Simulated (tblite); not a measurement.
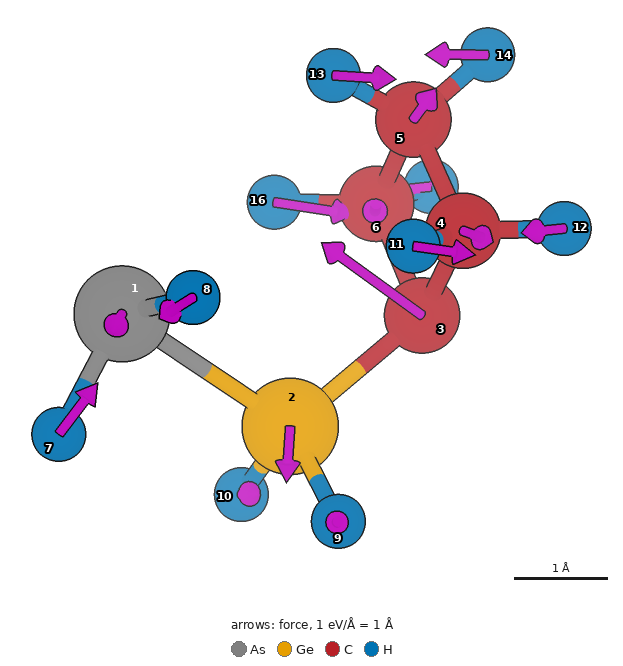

Starting geometry of C$_{4}$H$_{10}$AsGe (multiplicity 2) with the computed forces as purple arrows. The picture is a ball-and-stick view, seen from a free direction.

Computed with tblite, GFN2-xTB geometry optimisation, gas phase. 

Question: What follows when this structure is relaxed?

Answer: It isn't relaxed: the largest force vector, on a C atom, is 1.62 eV/Å. The final displacements have little in common with the starting forces (cosine between the two patterns 0.26). The largest moves after the best rigid fit, 0.88 Å, are those of As and H atoms. Largest moves by element: H 0.88 Å, As 0.87 Å, C 0.57 Å, Ge 0.18 Å. Some distances before and after: As–H 1.567 → 1.504 Å, Ge–H 1.558 → 1.518 Å, C–C 1.536 → 1.499 Å, C–Ge 1.947 → 1.913 Å. Bond angles that change, for instance: Ge–C–C 112.3° → 131.3°, Ge–C–C 113.1° → 130.6°, H–C–H 114.7° → 107.4°. Among other motions, torsion angles change about As–Ge by about 30°. The energy falls by 0.457 eV in 104 geometry steps. Cost: 0.58 s on 1 thread of Arm Neoverse V2, on a shared host.
